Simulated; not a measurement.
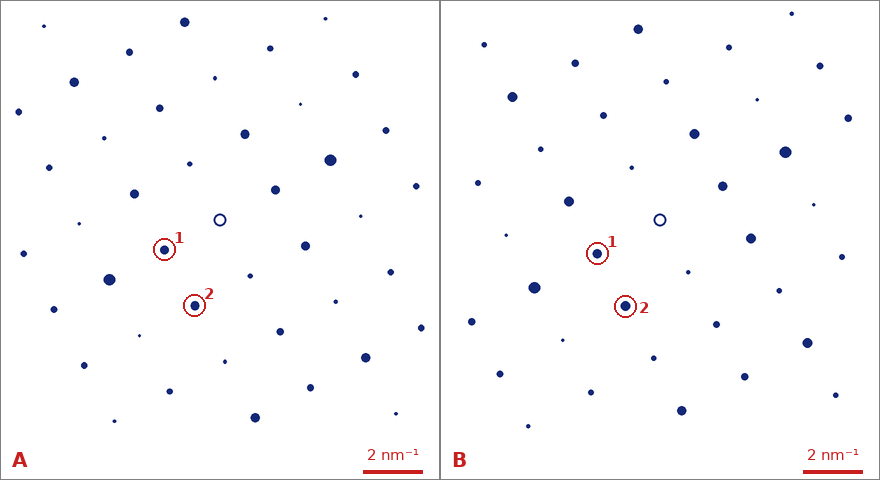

Kinematic electron diffraction patterns (200 kV, B = 0.5 Å², same scale) along [1-10] of the run's own cell, for the start and the end of one relaxation of SrHg2 with DFT PBE, scalar-relativistic, plane waves, PAW. k mesh 8×8×8. The start is a generated model structure, and the relaxation ends in the nearest stationary point of its symmetry, not necessarily the ground state. Spot 1 is -1 -1 1 and spot 2 is -1 -1 0 in both.

Start structure:

```
Sr Hg
1.0
    -3.50284    3.50284    4.12560
     3.50284   -3.50284    4.12560
     3.50284    3.50284   -4.12560
Sr Hg
2 4
Direct
  0.25000 0.25000 0.00000
  0.75000 0.75000 0.00000
  0.64793 0.14793 0.79586
  0.14793 0.35207 0.50000
  0.35207 0.85207 0.20414
  0.85207 0.64793 0.50000
```

Question: Which pattern belongs to the start structure, and which to the relaxed one?

Answer: B is the start: its cell gives d(1) = 4.126 Å, d(2) = 3.170 Å and an angle of 39.8°. A is the relaxed structure, with d(1) = 4.682 Å (+13.5 %), d(2) = 3.293 Å (+3.9 %) and 45.3°.

Question: Summarise the relaxation behind the change.

Answer: The volume changed by -0.7 % to 33.50 Å³ an atom; with the mean shift removed, the atoms moved by up to 0.12 Å relative to the cell (Hg most); the space group stayed I4/mcm (No. 140); the free energy fell by 11 meV an atom. Relaxed cell: a = 6.587 Å, b = 6.587 Å, c = 6.587 Å, α = 120.35°, β = 120.35°, γ = 89.40°.

The PBE cell relaxation behind this (6 atoms in its input) needed 7.1 min of wall time on one thread of Arm Neoverse V1, with a peak memory of 0.76 GiB. Launch command: `dft run input.yaml --threads 1 --pin off --max-ram 2560MiB --backend cpu --events-out ev --progress --plain --runs-dir out`. The host was shared, so the time is rough. The program was a development build.
